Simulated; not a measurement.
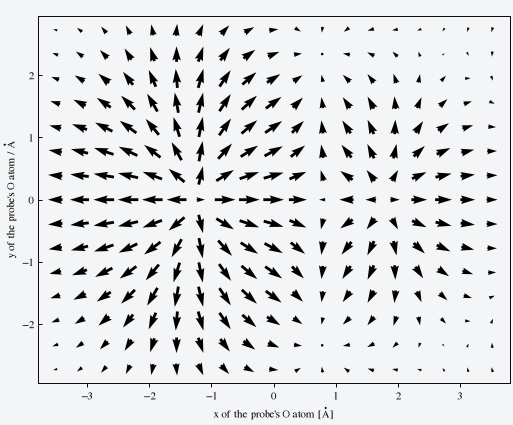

CH₂BCl (SMILES C=BCl) with the probe H2O. 
- The probe is moved over a plane parallel to the molecule's main plane, 3.10 Å above it.
- The first coordinate is: x of the probe's O atom; the second: y of the probe's O atom.
- Nothing is relaxed (molecule and probe rigid, the probe upright with O nearest the plane).
- Grid: 19 × 15 points; 209 points were computed and 76 follow by symmetry.
- Method: RHF/def2-SVPD.

Drawn: arrows along the force (downhill), their lengths compressed.

Q: The arrows alone are given. Where are the wells?

A: The arrows converge at about x of the probe's O atom = 0.74 Å, y of the probe's O atom = −2.31 Å; x of the probe's O atom = 0.78 Å, y of the probe's O atom = 2.34 Å (read from the interpolated surface).

The energy map of the same scan:

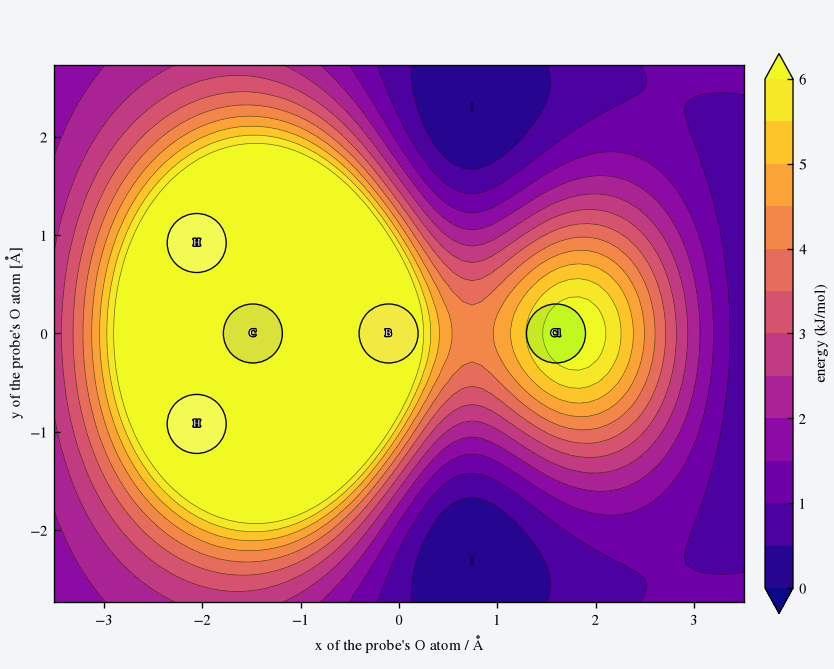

Energies are in kJ/mol, from the lowest grid point; between grid points the surface is interpolated.

The run behind this (8 atoms in its input) needed 7.9 min of wall time on one thread of Arm Neoverse V2. Launch command: `dft run input.yaml --threads 1 --pin off --max-ram 2560MiB --backend cpu --events-out ev --progress --plain --runs-dir out`. The host was shared, so the time is rough. The program was a development build.
